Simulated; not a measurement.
# Simulated STM of Ag(110)-(1x3)-O, hollow site, part 2 of 3

What would an STM show on Ag(110)-(1x3)-O, hollow site at several biases?

Plane-wave DFT, PBEsol, built-in PAW (the session's first sound run).

So far, work function, upper face (eV): step 2 (relaxation) 5.04.

## 3. Band densities for the images

This step: plane-wave DFT, PBEsol, built-in PAW; Tersoff-Hamann images.

In the Tersoff-Hamann model the current follows the density of the states between the Fermi level and the bias, at the tip's place. That density is a faint tail, so the mesh is dense, empty bands are added and converged tightly, and narrow windows give the spectrum.

File input.yaml:

```yaml
crystal:
  lattice:
    - [12.27, 0.0, 0.0]
    - [0.0, 2.8920667351, 0.0]
    - [0.0, 0.0, 23.2841334701]
  atoms:
    - { symbol: Ag, position: [1.7e-09, 0.0, 0.3650554577] }
    - { symbol: Ag, position: [0.3333333317, 0.0, 0.3650554577] }
    - { symbol: Ag, position: [0.6666666667, 0.0, 0.3650554577] }
    - { symbol: Ag, position: [0.1666666667, 0.5, 0.4271592662] }
    - { symbol: Ag, position: [0.5000000017, 0.5, 0.4271592662] }
    - { symbol: Ag, position: [0.8333333317, 0.5, 0.4271592662] }
    - { symbol: Ag, position: [-0.0049249435, 0.0, 0.4880461375] }
    - { symbol: Ag, position: [0.3382582769, 0.0, 0.4880461375] }
    - { symbol: Ag, position: [0.6666666667, 0.0, 0.4884560279] }
    - { symbol: Ag, position: [0.1666666667, 0.5, 0.5405711849] }
    - { symbol: Ag, position: [0.4889551044, 0.5, 0.5580934463] }
    - { symbol: Ag, position: [0.8443782289, 0.5, 0.5580934463] }
    - { symbol: Ag, position: [0.0221910714, 0.0, 0.6135911382] }
    - { symbol: Ag, position: [0.311142262, 0.0, 0.6135911382] }
    - { symbol: Ag, position: [0.6666666667, 0.0, 0.6053224326] }
    - { symbol: O, position: [0.1666666667, 0.5, 0.6342676089] }
kpoints:
  mp_grid: { grid: [6, 20, 1] }
hamiltonian:
  xc: pbesol
scf:
  occupations: { method: fermi_dirac, width: 0.05 }
  convergence: { dr2_threshold: 1.0e-09 }
  n_extra_bands: 31
efield:
  axis: 3
  dipole_correction: true
  ramp_position: 0.97
  ramp_width: 0.06
output:
  band_densities:
    - { e_range: [-0.1, 0] }
    - { e_range: [-0.5, 0] }
    - { e_range: [-1.0, 0] }
    - { e_range: [0, 0.1] }
    - { e_range: [0, 0.5] }
    - { e_range: [0, 1.0] }
    - { e_range: [-2.0, -1.8] }
    - { e_range: [-1.8, -1.6] }
    - { e_range: [-1.6, -1.4] }
    - { e_range: [-1.4, -1.2] }
    - { e_range: [-1.2, -1.0] }
    - { e_range: [-1.0, -0.8] }
    - { e_range: [-0.8, -0.6] }
    - { e_range: [-0.6, -0.4] }
    - { e_range: [-0.4, -0.2] }
    - { e_range: [-0.2, 0.0] }
    - { e_range: [0.0, 0.2] }
    - { e_range: [0.2, 0.4] }
    - { e_range: [0.4, 0.6] }
    - { e_range: [0.6, 0.8] }
    - { e_range: [0.8, 1.0] }
    - { e_range: [1.0, 1.2] }
    - { e_range: [1.2, 1.4] }
    - { e_range: [1.4, 1.6] }
    - { e_range: [1.6, 1.8] }
    - { e_range: [1.8, 2.0] }
  band_residual_tolerance: 0.0001
  dos: { projected: true, e_range: [-5, 4] }
  write_potential: true
  write_density: true
  volumetric_format: npy
```

The run is started by

```sh
$ dft run input.yaml --threads 4 --pin off --max-ram 12288MiB --backend cpu --events-out ev --progress --plain --runs-dir out
```

Numbers of over 12 decimals in the logs are rounded to 6 here.

Output:

```text
[...]
Crystal: 16 atoms, lattice volume = 826.253 Å³
Basis set: ecut = 420 eV, 16097 PW (Γ)
Bands: 177, of which v1, the nominal top of the filled ones, is band 146 counted from 1 (145 counted from 0)
Symmetry: 4 space group operations
[...]
k-points: 44 of 120
[...]
SCF iter   1: F=—  HF=-113387.045496 eV  |F-HF|=—  |Δ(HF+E_count)|=         —  Δρ=8.18e-3  dr2=8.44e-1  ethr=1.77e-3  p=-0.154 e·Å  D=-3.37e-2 V/Å  ΔV_dip=0.78 eV  dr2_dipole=8.93e-2  V_vac-E_F(+/−)=5.00/4.21 eV  ⟨swp⟩=7.3  Hψ=31755  notcnv=0  defer=545
[...]
SCF iter  11: F=-113386.975128 eV  HF=-113386.975128 eV  |F-HF|=5.68e-10  |Δ(HF+E_count)|=   3.32e-8  Δρ=2.08e-7  dr2=3.36e-10  ethr=1.00e-12  p=-0.136 e·Å  D=-2.99e-2 V/Å  ΔV_dip=0.70 eV  dr2_dipole=6.23e-12  V_vac-E_F(+/−)=5.06/4.37 eV  ⟨swp⟩=21.7  Hψ=38647  notcnv=0
SCF 1 converged in 11 iterations: F = -113386.975128 eV  dr2 = 3.36e-10
[...]
SCF converged after 11 iterations
Free energy (F): -113386.975128 eV
[...]
Internal energy: -113386.926300 eV  (E = F + TS)
E sigma→0 (E₀):  -113386.950714 eV
Entropy (-TS):   -0.048828 eV (-3.052 meV/atom)
Fermi energy:    2.134578 eV
Dipole field:    D = -0.029883 V/Å  (p = -0.136449 e·Å, saw-weighted, corrected)
Work function:   Φ+ = 5.0623 eV   Φ− = 4.3665 eV
[...]
--- Band table (eV; the first three rows and the last of 44) ---
  k-point 0: bands = [... 142 lower, -0.1295, 0.8797, 0.9486, 1.0376, 1.3043, 1.7200, 2.1657, 2.1754, ... 27 higher]
  k-point 1: bands = [... 142 lower, 0.0186, 0.9702, 0.9810, 1.0960, 1.3980, 1.8115, 2.0682, 2.2598, ... 27 higher]
  k-point 2: bands = [... 142 lower, 0.3152, 1.0595, 1.2071, 1.2656, 1.6484, 1.8499, 2.0601, 2.4770, ... 27 higher]
  k-point 43: bands = [... 142 lower, 2.2615, 2.9772, 3.0544, 3.3157, 3.6443, 3.7339, 3.9774, 4.7752, ... 27 higher]
--- Band densities, each state counted as filled ---
  window                                       electrons  max residual (eV)  cut levels
  e_range: [-0.1, 0]                            0.966667             3.4e-6           0
  e_range: [-0.5, 0]                            2.766667             3.4e-6           0
  e_range: [-1, 0]                              6.300000             3.4e-6           0
  e_range: [0, 0.1]                             0.383333             8.7e-6           0
  e_range: [0, 0.5]                             2.316667             3.7e-5           0
  e_range: [0, 1]                               4.166667             4.7e-5           0
  e_range: [-2, -1.8]                           1.200000             1.3e-6           0
  e_range: [-1.8, -1.6]                         1.033333             1.4e-6           0
  e_range: [-1.6, -1.4]                         0.800000             1.4e-6           0
  e_range: [-1.4, -1.2]                         1.066667             1.1e-6           0
  e_range: [-1.2, -1]                           1.333333             1.1e-6           0
  e_range: [-1, -0.8]                           1.633333             1.1e-6           0
  e_range: [-0.8, -0.6]                         1.333333             1.1e-6           0
  e_range: [-0.6, -0.4]                         1.116667             2.0e-6           0
  e_range: [-0.4, -0.2]                         1.016667             1.8e-6           0
  e_range: [-0.2, 0]                            1.200000             3.4e-6           0
  e_range: [0, 0.2]                             0.783333             3.0e-5           0
  e_range: [0.2, 0.4]                           1.033333             3.7e-5           0
  e_range: [0.4, 0.6]                           0.633333             4.2e-5           0
  e_range: [0.6, 0.8]                           0.700000             4.4e-5           0
  e_range: [0.8, 1]                             1.016667             4.7e-5           0
  e_range: [1, 1.2]                             1.166667             4.9e-5           0
  e_range: [1.2, 1.4]                           1.050000             3.6e-5           0
  e_range: [1.4, 1.6]                           0.833333             3.0e-5           0
  e_range: [1.6, 1.8]                           1.050000             3.4e-5           0
  e_range: [1.8, 2]                             1.133333             2.7e-5           0
```

Elapsed: 6.2 min, on 4 threads of Arm Neoverse V1, shared host; peak memory 7.3 GiB.

The column dr2 measures how far the density is from self-consistency, as an energy; F and HF (Harris–Foulkes) agree once it is small.

Numbers from this step:

- energy at zero smearing: -113386.9507 eV
- work function, upper face: 5.062 eV
- work function, lower face: 4.366 eV
- dipole along the normal: -0.1364 e·Å
- decay constant at -0.1 V: 1.262 Å⁻¹
- decay constant at -0.5 V: 1.251 Å⁻¹
- decay constant at -1 V: 1.276 Å⁻¹
- decay constant at +0.1 V: 1.243 Å⁻¹
- decay constant at +0.5 V: 1.243 Å⁻¹
- decay constant at +1 V: 1.218 Å⁻¹
- step between the vacuum levels: 0.6958 eV

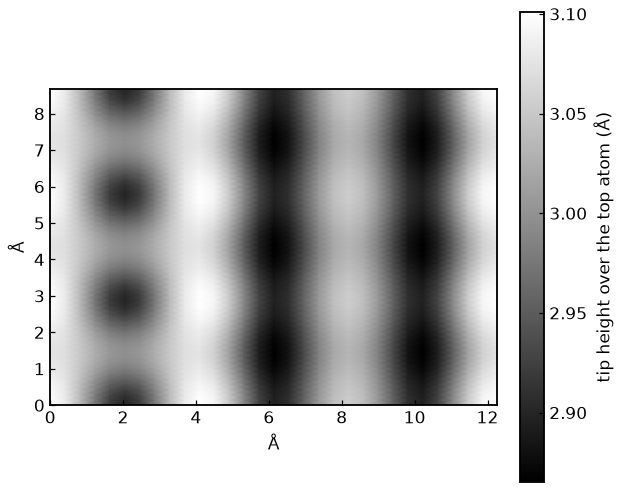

Tip height over the top atom over a1 and a2. Constant current at the density 2.509e-05 e/Å^3, sample bias +1 V. The cell is repeated, with its origin at the lower left corner.

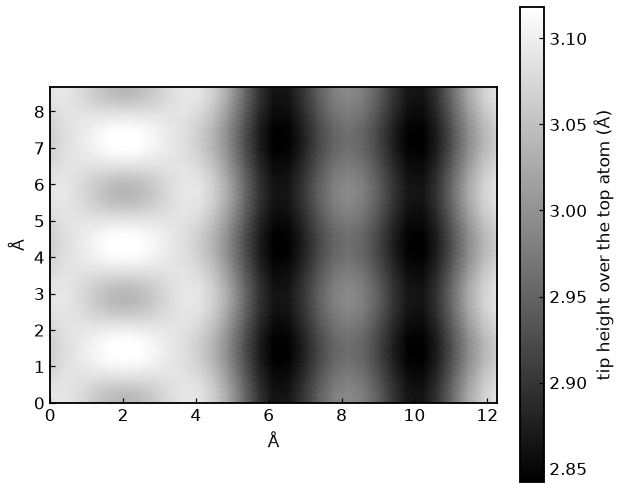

Tip height over the top atom over a1 and a2. Constant current at the density 1.754e-05 e/Å^3, sample bias -0.5 V. The cell is repeated, with its origin at the lower left corner.

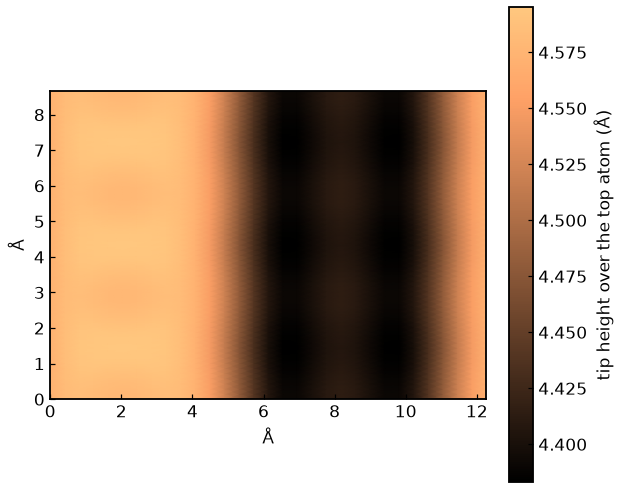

Tip height over the top atom over a1 and a2. Constant current at the density 4.168e-07 e/Å^3, sample bias -0.5 V. The cell is repeated, with its origin at the lower left corner.

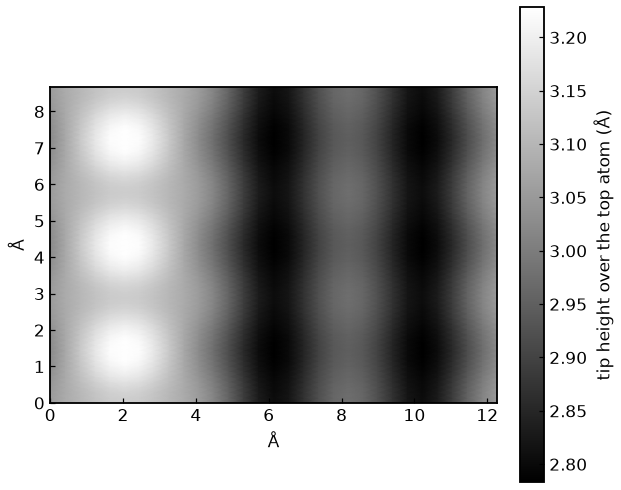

Tip height over the top atom over a1 and a2. Constant current at the density 4.522e-05 e/Å^3, sample bias -1 V. The cell is repeated, with its origin at the lower left corner.

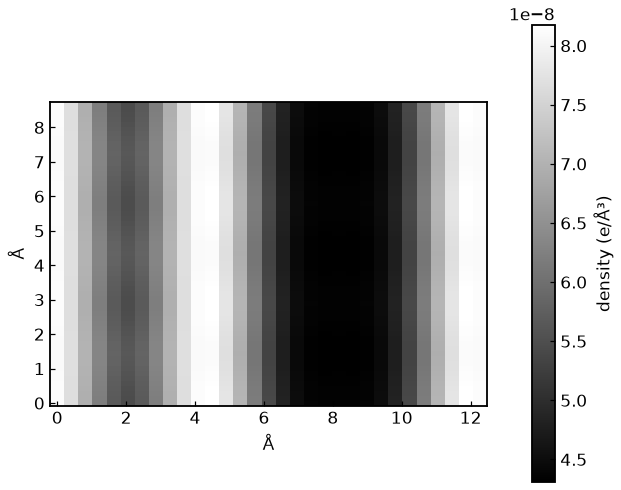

Density over a1 and a2. Constant height 4.5 Å over the top atom, sample bias +0.1 V. The cell is repeated, with its origin at the lower left corner.

Table of local density of states 4 A over the top atom by energy, zero at the Fermi level; values in e/(Å³ eV):

| energy (eV) | mean over the cell | over O (atom 16) | over Ag (atom 13) |
| --- | --- | --- | --- |
| -1.90 | 4.2e-7 | 2.2e-7 | 7.9e-7 |
| -1.70 | 5.4e-7 | 2.6e-7 | 8.9e-7 |
| -1.50 | 5.0e-7 | 4.5e-7 | 8.0e-7 |
| -1.30 | 1.2e-6 | 1.8e-6 | 1.5e-6 |
| -1.10 | 4.0e-6 | 6.1e-6 | 3.6e-6 |
| -0.90 | 4.7e-6 | 7.0e-6 | 4.5e-6 |
| -0.70 | 3.7e-6 | 7.6e-6 | 3.9e-6 |
| -0.50 | 3.2e-6 | 4.9e-6 | 3.8e-6 |
| -0.30 | 4.2e-6 | 5.6e-6 | 5.4e-6 |
| -0.10 | 2.0e-6 | 2.5e-6 | 2.4e-6 |
| -0.05 | 3.0e-6 | 2.9e-6 | 3.1e-6 |
| 0.05 | 2.1e-6 | 1.9e-6 | 2.9e-6 |
| 0.10 | 1.7e-6 | 1.9e-6 | 2.1e-6 |
| 0.30 | 2.8e-6 | 2.3e-6 | 3.6e-6 |
| 0.50 | 1.4e-6 | 1.4e-6 | 1.5e-6 |
| 0.70 | 1.8e-6 | 1.8e-6 | 2.3e-6 |
| 0.90 | 3.4e-6 | 4.7e-6 | 4.3e-6 |
| 1.10 | 2.5e-5 | 5.0e-6 | 1.1e-5 |
| 1.30 | 1.9e-5 | 2.8e-6 | 9.2e-6 |
| 1.50 | 1.0e-5 | 3.7e-6 | 5.4e-6 |
| 1.70 | 2.2e-5 | 8.1e-6 | 1.9e-5 |
| 1.90 | 1.9e-5 | 6.7e-6 | 2.2e-5 |

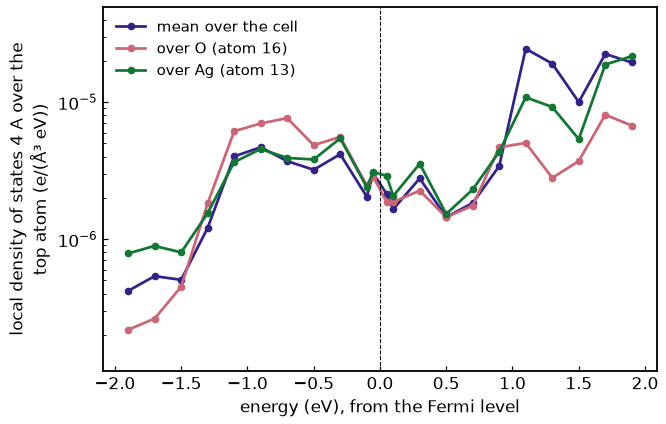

Local density of states 4 A over the top atom against energy.

States from 0 to 1 eV. Table of planar mean of the window's density by height over the top atom:

| height over the top atom (Å) | planar mean of the window's density (e/Å³) |
| --- | --- |
| 1.50 | 8.2e-4 |
| 1.75 | 4.7e-4 |
| 2.00 | 2.6e-4 |
| 2.25 | 1.5e-4 |
| 2.50 | 8.2e-5 |
| 2.75 | 4.6e-5 |
| 3.00 | 2.5e-5 |
| 3.25 | 1.4e-5 |
| 3.50 | 7.5e-6 |
| 3.75 | 4.1e-6 |
| 4.00 | 2.2e-6 |
| 4.25 | 1.2e-6 |
| 4.50 | 6.6e-7 |
| 4.75 | 3.6e-7 |
| 5.00 | 1.9e-7 |
| 5.25 | 1.0e-7 |
| 5.50 | 5.7e-8 |
| 5.75 | 3.1e-8 |
| 6.00 | 1.7e-8 |
| 6.25 | 9.4e-9 |
| 6.50 | 5.2e-9 |
| 6.75 | 3.0e-9 |
| 7.00 | 1.7e-9 |

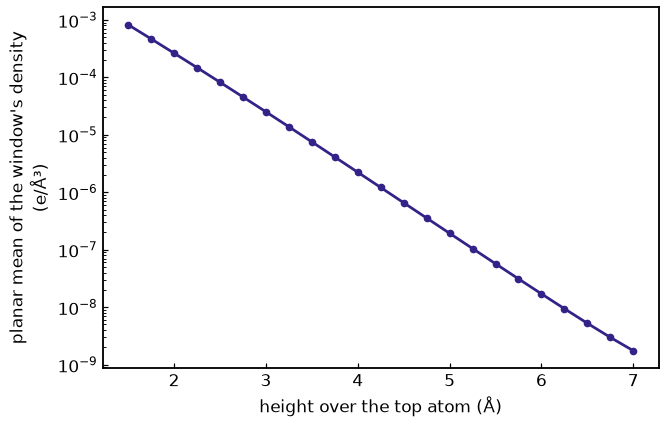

Planar mean of the window's density against height over the top atom.

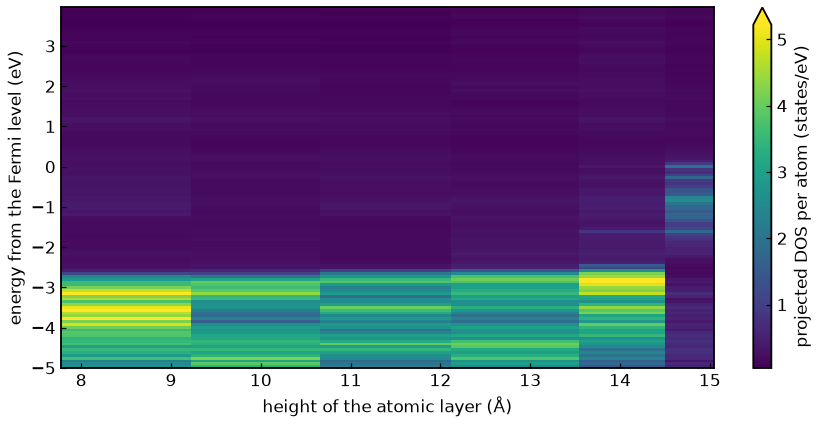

Projected DOS per atom over height of the atomic layer and energy from the Fermi level. Layers: Ag3 Ag3 Ag3 Ag3 Ag3 O from below.

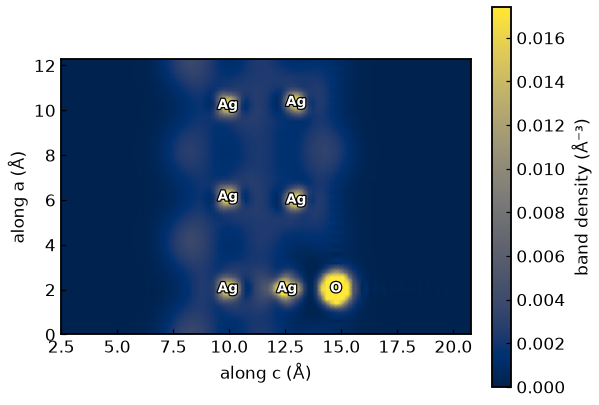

Band density in the ca plane at fractional y = 0.500, with atoms of Ag and O within 0.2 Å of it. The far vacuum is left out of the map.

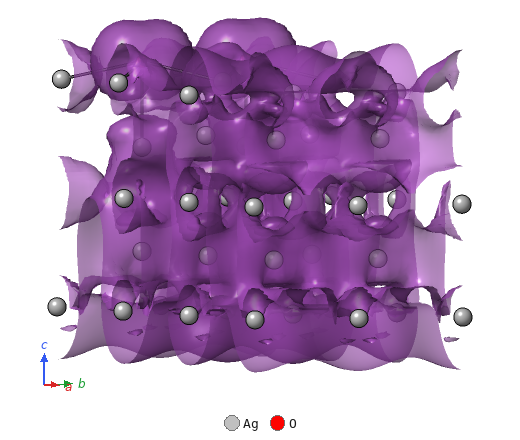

Surface of band density = 0.0023 Å⁻³, which holds about 70 % of the integral of its size. 1×2×1 cells are drawn.

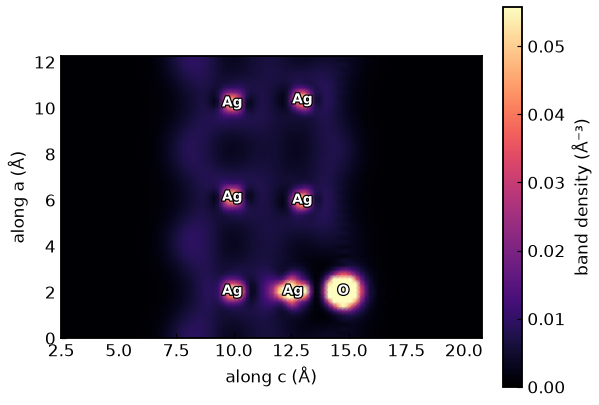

Band density in the ca plane at fractional y = 0.500, with atoms of Ag and O within 0.2 Å of it. The far vacuum is left out of the map.

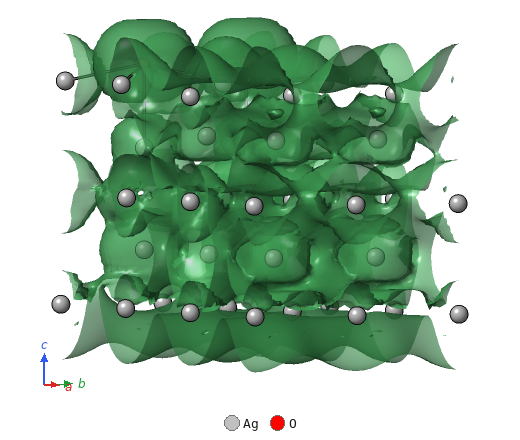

Surface of band density = 0.0064 Å⁻³, which holds about 70 % of the integral of its size. 1×2×1 cells are drawn.

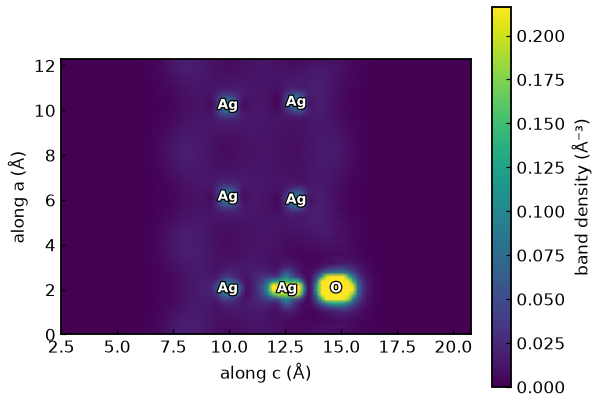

Band density in the ca plane at fractional y = 0.500, with atoms of Ag and O within 0.2 Å of it. The far vacuum is left out of the map.

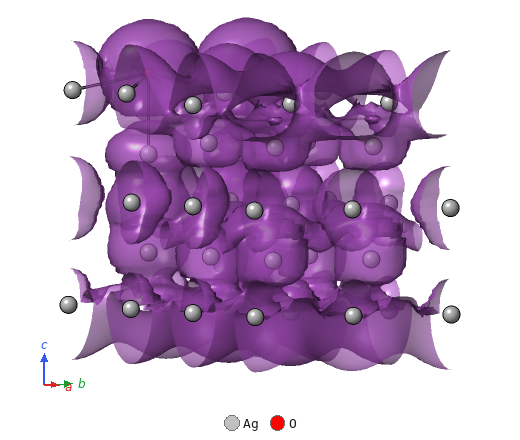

Surface of band density = 0.013 Å⁻³, which holds about 70 % of the integral of its size. 1×2×1 cells are drawn.

By hand: a state at energy E under a flat barrier decays with κ = 0.512 √(barrier in eV) Å⁻¹. For the window at +0.1 V the mean barrier is 5.06 − (+0.05) = 5.01 eV, so κ = 1.15 Å⁻¹ for states at the zone centre; the fit gives 1.24 Å⁻¹. It is larger, as for states with momentum along the surface, which decay faster.

Over the biases and setpoints the corrugation runs from 0.13 to 0.45 Å.

(Continued in part 3 of 3.)

[Logs are printed without paths, hosts, clocks, repeated set-up lines and the standing remarks that a program may print on its own settings, such as how far it seeks lower states.]

[Hosts, paths, dates, database ids (printed as entryN), source tags and the programs' standing remarks are cut or masked in the printed files.]
